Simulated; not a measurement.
# 1T-SnI2 monolayer in a perpendicular field

What dipole does a perpendicular field induce in the 1T-SnI2 monolayer, and does the gap follow? A positive field points along +c.

Main program and level: unnamed code; plane-wave DFT, PBE-D3(BJ), built-in PAW (set soft_1); PAW set soft_1.

## Step 1: Starting point

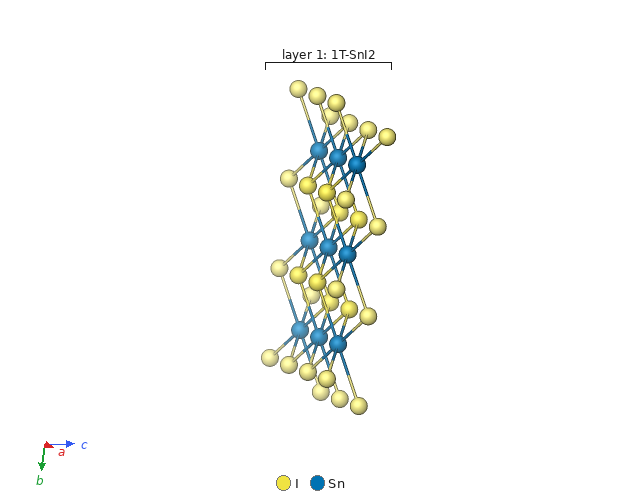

The cell as given, from the side, with the c axis across the page (iodine yellow, tin blue). 2×2×1 cells are drawn. Some periodic images of atoms are drawn too.

The cell holds 3 atoms: 2 I and 1 Sn. Its edges and angles: a = 4.590 Å, b = 4.590 Å, c = 34.589 Å, α = 90.0°, β = 90.0°, γ = 120.0°. Vacuum lies along c.

## Step 2: Relaxation

The starting cell is a guess, so the in-plane lattice and the atoms are relaxed first, with the slab cut off from its images along the normal.

The input, input.yaml:

```yaml
crystal:
  lattice:
    - [4.59, 0.0, 0.0]
    - [-2.295, 3.9750566034, 0.0]
    - [0.0, 0.0, 34.5888543835]
  atoms:
    - { symbol: I, position: [0.6666666667, 0.3333333333, 0.4741411733] }
    - { symbol: Sn, position: [0.0, 0.0, 0.5] }
    - { symbol: I, position: [0.3333333333, 0.6666666667, 0.5258588267] }
  periodic: [true, true, false]
kpoints:
  mp_grid: { grid: [12, 12, 1] }
hamiltonian:
  xc: pbe
  dispersion: d3bj
  pseudopotentials: { kind: paw, paw: { folder: soft_1 } }
scf:
  occupations: { method: fermi_dirac, width: 0.05 }
  convergence: { dr2_threshold: 1.0e-09 }
relax:
  f_tol: 0.004
  max_steps: 90
  cell: {}
output:
  write_potential: true
  write_density: true
  volumetric_format: npy
```

Run with:

```console
$ dft run input.yaml --threads 2 --pin off --max-ram 3072MiB --backend cpu --events-out ev --progress --plain --runs-dir out
```

Numbers of over 12 decimals in the logs are rounded to 6 here.

Log:

```text
Warning: relax.cell: scf.convergence.dr2_threshold = 1e-9 eV is looser than the 2.15862920333e-10 eV advised for a relaxation that steers and ends on the stress (1e-10 eV for each atom of the cell: 3, times the square of relax.cell.stress_2d_tol = 0.05 N/m over 11.8 Å (the atoms' height at the walk's start and 5 Å past either face), 4.241e-2 GPa, over a crystal's default 0.05). What an SCF threshold leaves in a stress goes as its square root, and in the free energy as the threshold itself, and one threshold admits the most on a small cell: [figures from the program's tests cut] Set scf.convergence.dr2_threshold to 2.15862920333e-10 eV or tighter. [rest of the remark cut]
Engine: dft, aarch64-unknown-linux-gnu
Pseudopotentials: kind: paw
Pseudopotential: I, paw, valence charge 17, recommended cutoff 420 eV (normal), soft_1/I.paw
Pseudopotential: Sn, paw, valence charge 14, recommended cutoff 420 eV (normal), soft_1/Sn.paw
Functional definition: PBE
  parameter kappa = 0.804
  parameter beta = 0.066725
  exchange = pbe_x(kappa = kappa, mu = beta*pi^2/3)
  correlation = pbe_c(beta = beta)
Crystal: 3 atoms, lattice volume = 631.091 Å³
Basis set: ecut = 420 eV, 12433 PW (Γ), exchange–correlation on 64×64×480 points (8 copies of the dense FFT grid, shifted against one another)
Bands: 29, of which v1, the nominal top of the filled ones, is band 24 counted from 1 (23 counted from 0)
Symmetry: 12 space group operations
Space group: P-3m1 (ITA 164), of the structure as read, at distance tolerance 8.6e-5 Å
k-points: 19 of 144
Non-local potential: I, projectors of the file, l = 0: 2, l = 1: 2, l = 2: 2, l = 3: 1
Non-local potential: Sn, projectors of the file, l = 0: 2, l = 1: 2, l = 2: 2, l = 3: 1
PAW form: soft (Blöchl's): semilocal exchange-correlation on the pseudo side does not see the compensation charge
PAW one-centre angular grid: I, 590 points (default); XC on 64 Gauss nodes
PAW one-centre angular grid: Sn, 590 points (default); XC on 64 Gauss nodes
Initial density: superposition of atomic densities (neutral atoms: chi_scale 0, normalization atom)
Initial wavefunctions: pseudopotential atomic-orbital guess
Functional: x = pbe(κ = 0.804, μ = 0.219515), c = pbe(β = 0.066725)
iter 1 solved again at ethr=5.91e-4 eV; its pass at ethr=3.10e-3 eV (dr2=2.84e-1 eV) is discarded
SCF iter   1: F=—  HF=-21048.975971 eV  |F-HF|=—  |Δ(HF+E_count)|=         —  Δρ=5.21e-3  dr2=2.95e-1  ethr=5.91e-4  ⟨swp⟩=2.1  Hψ=5234  notcnv=0
preconditioner: auto → Resta (q_TF=auto, 1.776 Å⁻¹)  ε∞=1.4  [insulator: Δε(μ)=1.087 eV  Ē_g=8.947 eV  σ=0.050 eV  W_gap=1.00  n_scr=72 (ndim 8)  ℏωp=5.9 eV  f_vac=0.826  D(μ)=0.00/eV (n_scr^D=0)  ε∞_Penn≈1.4  vacuum switching on, ρ_ref=5.8e-3 e/Å³]
SCF iter   2: F=—  HF=-21048.921838 eV  |F-HF|=—  |Δ(HF+E_count)|=   5.41e-2  Δρ=2.24e-3  dr2=3.17e-2  ethr=5.91e-4  ⟨swp⟩=4.4  Hψ=973  notcnv=0
SCF iter   3: F=—  HF=-21048.925440 eV  |F-HF|=—  |Δ(HF+E_count)|=   3.60e-3  Δρ=7.10e-4  dr2=3.26e-3  ethr=6.60e-5  ⟨swp⟩=2.9  Hψ=925  notcnv=0
SCF iter   4: F=—  HF=-21048.926522 eV  |F-HF|=—  |Δ(HF+E_count)|=   1.08e-3  Δρ=1.34e-4  dr2=1.21e-4  ethr=6.78e-6  ⟨swp⟩=3.5  Hψ=1191  notcnv=0
SCF iter   5: F=—  HF=-21048.926561 eV  |F-HF|=—  |Δ(HF+E_count)|=   3.98e-5  Δρ=5.53e-5  dr2=1.33e-5  ethr=2.52e-7  ⟨swp⟩=3.6  Hψ=1330  notcnv=0
SCF iter   6: F=—  HF=-21048.926560 eV  |F-HF|=—  |Δ(HF+E_count)|=   1.48e-6  Δρ=1.29e-5  dr2=8.51e-7  ethr=2.77e-8  ⟨swp⟩=2.9  Hψ=991  notcnv=0
SCF iter   7: F=—  HF=-21048.926635 eV  |F-HF|=—  |Δ(HF+E_count)|=   7.55e-5  Δρ=2.95e-6  dr2=2.77e-8  ethr=1.77e-9  ⟨swp⟩=3.0  Hψ=1060  notcnv=0
SCF iter   8: F=—  HF=-21048.926635 eV  |F-HF|=—  |Δ(HF+E_count)|=   3.01e-8  Δρ=8.00e-7  dr2=2.76e-9  ethr=5.78e-11  ⟨swp⟩=3.3  Hψ=1220  notcnv=0
SCF iter   9: F=-21048.926635 eV  HF=-21048.926635 eV  |F-HF|=5.38e-10  |Δ(HF+E_count)|=   1.44e-9  Δρ=1.34e-7  dr2=1.43e-10  ethr=2.08e-12  ⟨swp⟩=13.5  Hψ=4314  notcnv=0
SCF 1 converged in 9 iterations: F = -21048.926635 eV  dr2 = 1.43e-10
  greatest PAW one-centre occupation: 0.999 electrons in one spin orbital (limit 2), on the I atom at site 2 (counted from 0), in its partial waves of l = 2
relax step   1: F+E_penalty+E_count = -21048.92663546 eV  Δ(F+E_penalty+E_count) = +0.000e0 eV  max|allowed force component| = 4.185e0 eV/Å  Δτ_max = 0.0000 Å  P = +16.013 N/m  Ω = 631.091 Å³  fix = [c, alpha, beta]  reactions: c +0.000 N/m  (9 SCF iters, accepted)
Crystal: 3 atoms, lattice volume = 645.653 Å³
Basis set: ecut = 420 eV, 12673 PW (Γ), exchange–correlation on 64×64×480 points (8 copies of the dense FFT grid, shifted against one another)
Initial density: handed on by an earlier stage of this run
Initial wavefunctions: those handed on with the density
iter 1 solved again at ethr=8.42e-5 eV; its pass at ethr=3.10e-3 eV (dr2=4.04e-2 eV) is discarded
SCF iter   1: F=—  HF=-21050.644660 eV  |F-HF|=—  |Δ(HF+E_count)|=         —  Δρ=1.68e-3  dr2=4.14e-2  ethr=8.42e-5  ⟨swp⟩=3.3  Hψ=4498  notcnv=0
preconditioner: auto → Resta (q_TF=auto, 1.769 Å⁻¹)  ε∞=1.4  [insulator: Δε(μ)=1.226 eV  Ē_g=9.576 eV  σ=0.050 eV  W_gap=1.00  n_scr=72 (ndim 8)  ℏωp=6.2 eV  f_vac=0.822  D(μ)=0.00/eV (n_scr^D=0)  ε∞_Penn≈1.4  vacuum switching on, ρ_ref=6.7e-3 e/Å³]
SCF iter   2: F=—  HF=-21050.634449 eV  |F-HF|=—  |Δ(HF+E_count)|=   1.02e-2  Δρ=7.04e-4  dr2=2.25e-3  ethr=8.42e-5  ⟨swp⟩=3.6  Hψ=1021  notcnv=0
SCF iter   3: F=—  HF=-21050.634465 eV  |F-HF|=—  |Δ(HF+E_count)|=   1.64e-5  Δρ=3.41e-4  dr2=4.18e-4  ethr=4.68e-6  ⟨swp⟩=4.0  Hψ=1301  notcnv=0
SCF iter   4: F=—  HF=-21050.634666 eV  |F-HF|=—  |Δ(HF+E_count)|=   2.01e-4  Δρ=1.41e-4  dr2=8.83e-5  ethr=8.70e-7  ⟨swp⟩=2.4  Hψ=778  notcnv=0
SCF iter   5: F=—  HF=-21050.634694 eV  |F-HF|=—  |Δ(HF+E_count)|=   2.83e-5  Δρ=2.98e-5  dr2=3.79e-6  ethr=1.84e-7  ⟨swp⟩=3.3  Hψ=1065  notcnv=0
SCF iter   6: F=—  HF=-21050.634767 eV  |F-HF|=—  |Δ(HF+E_count)|=   7.32e-5  Δρ=4.17e-6  dr2=7.61e-8  ethr=7.90e-9  ⟨swp⟩=3.3  Hψ=1100  notcnv=0
SCF iter   7: F=—  HF=-21050.634767 eV  |F-HF|=—  |Δ(HF+E_count)|=   6.88e-8  Δρ=5.34e-7  dr2=2.30e-9  ethr=1.59e-10  ⟨swp⟩=3.7  Hψ=1199  notcnv=0
SCF iter   8: F=-21050.634767 eV  HF=-21050.634767 eV  |F-HF|=2.95e-10  |Δ(HF+E_count)|=   3.20e-9  Δρ=1.59e-7  dr2=1.34e-10  ethr=2.08e-12  ⟨swp⟩=12.3  Hψ=3979  notcnv=0
SCF 2 converged in 8 iterations: F = -21050.634767 eV  dr2 = 1.34e-10
[...]
SCF 3 converged in 7 iterations: F = -21051.649764 eV  dr2 = 6.59e-10
relax step   3: F+E_penalty+E_count = -21051.64976374 eV  Δ(F+E_penalty+E_count) = -1.015e0 eV  max|allowed force component| = 1.854e0 eV/Å  Δτ_max = 0.1949 Å  P = +4.662 N/m  Ω = 653.511 Å³  energy of the carried Pulay correction = -3.539e-4 eV  fix = [c, alpha, beta]  reactions: c +0.000 N/m  (7 SCF iters, accepted)
[... from here on, the SCF cycles and remarks between the steps are left out ...]
relax step   4: F+E_penalty+E_count = -21052.22396179 eV  Δ(F+E_penalty+E_count) = -5.742e-1 eV  max|allowed force component| = 9.990e-1 eV/Å  Δτ_max = 0.1949 Å  P = +1.739 N/m  Ω = 657.350 Å³  energy of the carried Pulay correction = -4.132e-4 eV  fix = [c, alpha, beta]  reactions: c +0.000 N/m  (8 SCF iters, accepted)
relax step   5: F+E_penalty+E_count = -21052.47212494 eV  Δ(F+E_penalty+E_count) = -2.482e-1 eV  max|allowed force component| = 3.212e-1 eV/Å  Δτ_max = 0.1948 Å  P = -0.056 N/m  Ω = 652.585 Å³  energy of the carried Pulay correction = -3.395e-4 eV  fix = [c, alpha, beta]  reactions: c -0.000 N/m  (8 SCF iters, accepted)
relax step   6: F+E_penalty+E_count = -21052.52574023 eV  Δ(F+E_penalty+E_count) = -5.362e-2 eV  max|allowed force component| = 1.444e-2 eV/Å  Δτ_max = 0.1371 Å  P = -0.602 N/m  Ω = 634.186 Å³  energy of the carried Pulay correction = -4.959e-5 eV  fix = [c, alpha, beta]  reactions: c -0.000 N/m  (8 SCF iters, accepted)
relax step   7: F+E_penalty+E_count = -21052.53643580 eV  Δ(F+E_penalty+E_count) = -1.070e-2 eV  max|allowed force component| = 7.102e-2 eV/Å  Δτ_max = 0.0442 Å  P = -0.526 N/m  Ω = 620.246 Å³  energy of the carried Pulay correction = +1.757e-4 eV  fix = [c, alpha, beta]  reactions: c -0.000 N/m  (8 SCF iters, accepted)
relax step   8: F+E_penalty+E_count = -21052.54456594 eV  Δ(F+E_penalty+E_count) = -8.130e-3 eV  max|allowed force component| = 5.375e-2 eV/Å  Δτ_max = 0.0032 Å  P = +0.010 N/m  Ω = 603.928 Å³  energy of the carried Pulay correction = +4.460e-4 eV  fix = [c, alpha, beta]  reactions: c +0.000 N/m  (7 SCF iters, accepted)
relax step   9: F+E_penalty+E_count = -21052.54599214 eV  Δ(F+E_penalty+E_count) = -1.426e-3 eV  max|allowed force component| = 1.022e-3 eV/Å  Δτ_max = 0.0235 Å  P = -0.041 N/m  Ω = 599.778 Å³  energy of the carried Pulay correction = +5.158e-4 eV  fix = [c, alpha, beta]  reactions: c -0.000 N/m  (7 SCF iters, accepted)
relax step  10: F+E_penalty+E_count = -21052.54610537 eV  Δ(F+E_penalty+E_count) = -1.132e-4 eV  max|allowed force component| = 2.547e-4 eV/Å  Δτ_max = 0.0042 Å  P = +0.003 N/m  Ω = 597.489 Å³  energy of the carried Pulay correction = +5.546e-4 eV  fix = [c, alpha, beta]  reactions: c +0.000 N/m  (6 SCF iters, accepted)
Basis set: ecut = 420 eV, 11701 PW (Γ), exchange–correlation on 60×60×480 points (8 copies of the dense FFT grid, shifted against one another)
Initial wavefunctions: pseudopotential atomic-orbital guess (no wavefunctions were taken with the density)
iter 1 solved again at ethr=3.33e-6 eV; its pass at ethr=3.10e-3 eV (dr2=1.60e-3 eV) is discarded
SCF iter   1: F=—  HF=-21052.545641 eV  |F-HF|=—  |Δ(HF+E_count)|=         —  Δρ=1.67e-5  dr2=3.77e-7  ethr=3.33e-6  ⟨swp⟩=4.2  Hψ=5483  notcnv=0
eigensolver tolerance schedule: the retry pair's looser diagonalisation over-reported the residual by 4233.15 of it (diagonalisation noise at an unbounded share of the residual, at the tolerance the schedule requests for it); recorded, not acted on — ethr = c·dr2/N_el stays at c = 1.0e-1
preconditioner: auto → Resta (q_TF=auto, 1.792 Å⁻¹)  ε∞=1.5  [insulator: Δε(μ)=2.113 eV  Ē_g=8.819 eV  σ=0.050 eV  W_gap=1.00  n_scr=72 (ndim 8)  ℏωp=6.4 eV  f_vac=0.778  D(μ)=0.00/eV (n_scr^D=0)  ε∞_Penn≈1.5  vacuum switching on, ρ_ref=5.6e-3 e/Å³]
SCF iter   2: F=—  HF=-21052.545709 eV  |F-HF|=—  |Δ(HF+E_count)|=   6.76e-5  Δρ=7.79e-6  dr2=7.37e-8  ethr=7.86e-10  ⟨swp⟩=5.3  Hψ=1805  notcnv=0
SCF iter   3: F=—  HF=-21052.545709 eV  |F-HF|=—  |Δ(HF+E_count)|=   1.93e-7  Δρ=2.60e-6  dr2=5.32e-8  ethr=1.54e-10  ⟨swp⟩=2.3  Hψ=1019  notcnv=0
SCF iter   4: F=—  HF=-21052.545709 eV  |F-HF|=—  |Δ(HF+E_count)|=   4.80e-9  Δρ=9.50e-7  dr2=2.16e-9  ethr=1.11e-10  ⟨swp⟩=3.6  Hψ=1082  notcnv=0
SCF iter   5: F=-21052.545709 eV  HF=-21052.545709 eV  |F-HF|=6.98e-10  |Δ(HF+E_count)|=   1.83e-9  Δρ=3.53e-7  dr2=3.29e-10  ethr=2.08e-12  ⟨swp⟩=17.2  Hψ=4337  notcnv=0
SCF 11 converged in 5 iterations: F = -21052.545709 eV  dr2 = 3.29e-10
relax step  11: F+E_penalty+E_count = -21052.54570876 eV  Δ(F+E_penalty+E_count) = +3.966e-4 eV  max|allowed force component| = 2.747e-4 eV/Å  Δτ_max = 0.0000 Å  P = +0.000 N/m  Ω = 597.489 Å³  fix = [c, alpha, beta]  reactions: c +0.000 N/m  stress off target by 1.83e-4 N/m on what of the cell is left free  SCF on the basis re-selected at this cell (its energy is not comparable with the rows above)  (5 SCF iters)
basis re-selected at this cell: Δ(F+E_penalty+E_count) = +3.966e-4 eV, ΔP = -0.003 N/m vs the last step (what re-selecting the basis moved, of the pressure what is left beyond the Pulay correction that the steps carried, after the strain that the cell walked since its last selection, with what the two solves' SCF thresholds leave and, on support functions, any second-order correction that the steps lacked; it is no measure of the basis error at this ecutwfc). The dense FFT grid was sized anew with the basis: this SCF ran on 30×30×240 points, the steps before it on 32×32×240, so part of this shift can come from that change (see relax.cell in the input reference). [rest of the remark cut]
SCF converged after 5 iterations
Free energy (F): -21052.545709 eV
Harris-Foulkes:  -21052.545709 eV  (|F-HF|=6.98e-10)
Internal energy: -21052.545709 eV  (E = F + TS)
E sigma→0 (E₀):  -21052.545709 eV
Fermi energy:    -4.720777 eV
--- Per-component energies (eV) ---
  E_band       = -1452.686219
  E_kinetic    = 482.656626
  E_local      = -86899.208106  (includes V_loc(G=0)·N_el)
  E_nonlocal   = 374.929153
  E_hartree    = 42932.534129
  E_xc         = -341.040331
  E_vxc        = -301.006500  (∫ρ·V_xc dr)
  E_paw        = -13933.468673  (= ΣΔE_a)
  E_vpaw       = -975.122397  (= ΣTr[D̂ρ^β])
  E_aug_tail   = -0.004681  (compensation charges beyond the density's cutoff)
  E_ewald      = 36331.707603
  E_disp       = -0.651430  (pairwise vdW)
  E_smearing   = -0.000000  (= −TS)
  E_closure    = -0.000000  (closes the sum)
  Σ components = -21052.545709   (vs F -21052.545709, Δ=0.00e0)
--- Forces (eV/Å), atoms counted from 1 ---
  atom   1  I     -0.00000000    -0.00000000    -0.00027472
  atom   2  Sn     0.00000000    -0.00000000     0.00000000
  atom   3  I      0.00000000     0.00000000     0.00027472
  max |Σ_I F_I| component: 9.25e-18 eV/Å
--- 2D stress c σ (N/m, compression-positive) ---
        0.000183      -0.000000       0.000000
       -0.000000       0.000183      -0.000000
        0.000000      -0.000000       0.000000
  P = ½ c Tr σ = 0.0002 N/m
--- Band table (eV; the first three rows and the last of 19) ---
  k-point 0: bands = [... 20 lower, -7.0435, -6.8643, -6.8643, -6.2129, -3.7461, -2.9107, -2.9107, -0.5725, ... 1 higher]
  k-point 1: bands = [... 20 lower, -7.1616, -7.0431, -6.8338, -6.0085, -3.5203, -2.9555, -2.8410, -0.4488, ... 1 higher]
  k-point 2: bands = [... 20 lower, -7.3835, -7.3417, -6.8390, -5.8587, -3.2847, -2.7244, -2.6745, -0.3328, ... 1 higher]
  k-point 18: bands = [... 20 lower, -8.6299, -7.3423, -7.3423, -6.0775, -2.4756, -2.4756, -1.8214, 0.9826, ... 1 higher]
--- Relaxed structure (10 steps of the walk, 10 accepted, 1 SCFs on fresh bases) ---
  F+E_penalty+E_count = -21052.54570876 eV   max|allowed force component| = 2.747e-4 eV/Å   (the final SCF, on the basis selected at the relaxed cell)
  cell:  # Å, volume = 597.4886 Å³
    - [4.466131, 0, 0]
    - [-2.233065, 3.867783, 0]
    - [0, 0, 34.5888543835]
  atoms:
    - { symbol: I, position: [0.666667, 0.333333, 0.445616] }
    - { symbol: Sn, position: [0, 0, 0.500000] }
    - { symbol: I, position: [0.333333, 0.666667, 0.554384] }
```

It took 1.9 min on 2 threads of Arm Neoverse V1, shared host; peak memory 0.86 GiB; 3.7 min of CPU time.

Relaxation path:

```tsv
step	energy less that of the first step (eV)	largest force component (eV/Å)	volume (Å³)
1	0.0000	4.1850	631.09
2	-1.7081	2.8854	645.65
3	-2.7231	1.8544	653.51
4	-3.2973	0.9990	657.35
5	-3.5455	0.3212	652.58
6	-3.5991	0.0144	634.19
7	-3.6098	0.0710	620.25
8	-3.6179	0.0538	603.93
9	-3.6194	0.0010	599.78
10	-3.6195	0.0003	597.49
11*	-3.6191	0.0003	597.49
```

Relaxation steps marked * repeat the geometry before them on a plane-wave basis chosen anew for their cell, so energy and pressure can jump there.

The run keeps the 12 symmetry operations that it works with, so distortions that break them were not tested.

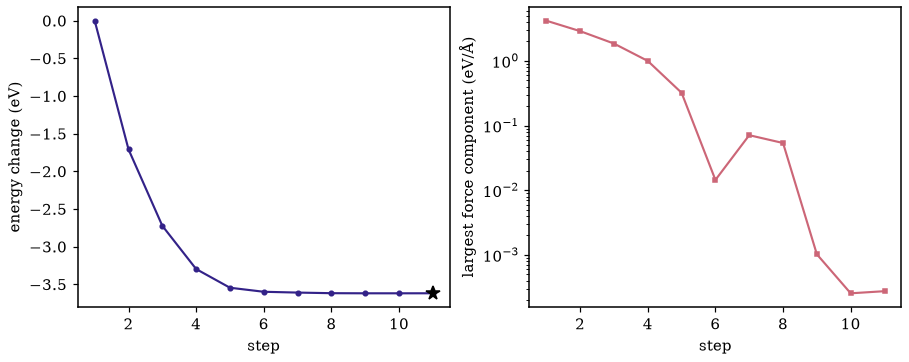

Energy and largest force along the relaxation. Stars mark steps on a basis chosen anew.

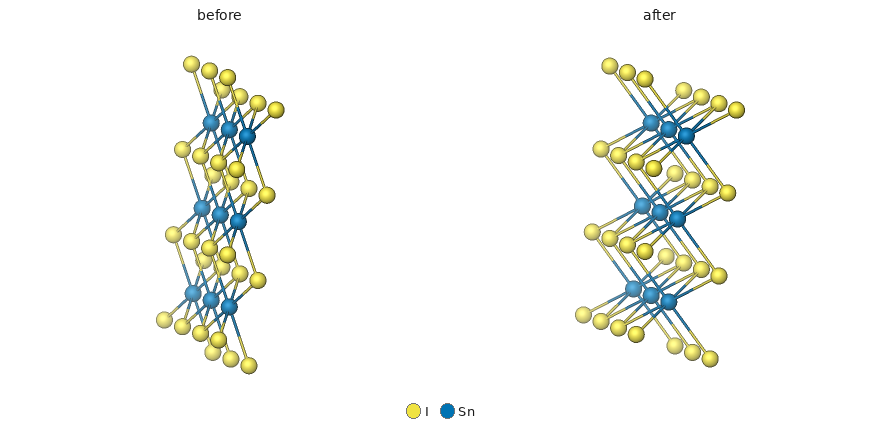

The structure before and after the relaxation, drawn at the same scale.

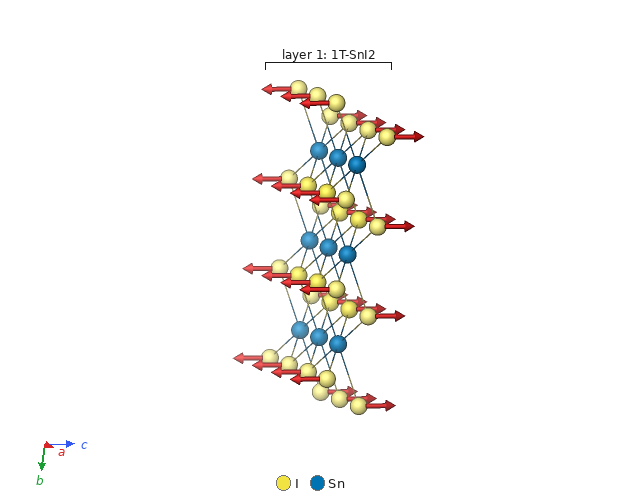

Displacements in the relaxation, exaggerated, measured against the changing cell; the longest in the cell stands for 0.99 Å. 2×2×1 cells are drawn. Some periodic images of atoms are drawn too.

```tsv
cell as run	before	after	change
a (Å)	4.590	4.466	-2.7 %
b (Å)	4.590	4.466	-2.7 %
```

The atoms that moved most (Å, along periodic axes as changes of fractional coordinates times the final cell, across vacuum about the mean position):

```tsv
atom	dx	dy	dz	length
I1	0.000	0.000	-0.987	0.987
I3	0.000	0.000	0.987	0.987
```

The relaxed structure:

```xyz
3
Lattice="4.4661 0.0000 0.0000 -2.2331 3.8678 0.0000 0.0000 0.0000 34.5889" Properties=species:S:1:pos:R:3
I     2.2331    1.2893   15.4134
Sn    0.0000    0.0000   17.2944
I     0.0000    2.5785   19.1755
```

This step gave:

```yaml
gap_on_the_k_mesh: 2.113 eV
```

The lattice constant a goes from 4.590 to 4.466 Å.

[end of part 1 of 2]

[Logs are printed without paths, hosts, clocks, repeated set-up lines and the standing remarks that a program may print on its own settings, such as how far it seeks lower states.]

[Hosts, paths, dates, database ids (printed as entryN), source tags and the programs' standing remarks are cut or masked in the printed files.]

[Maps of the electrostatic potential energy from the program leave out the sawtooth potential of an applied field or a dipole correction, so their vacuum need not be flat; planar profiles and work functions include it.]
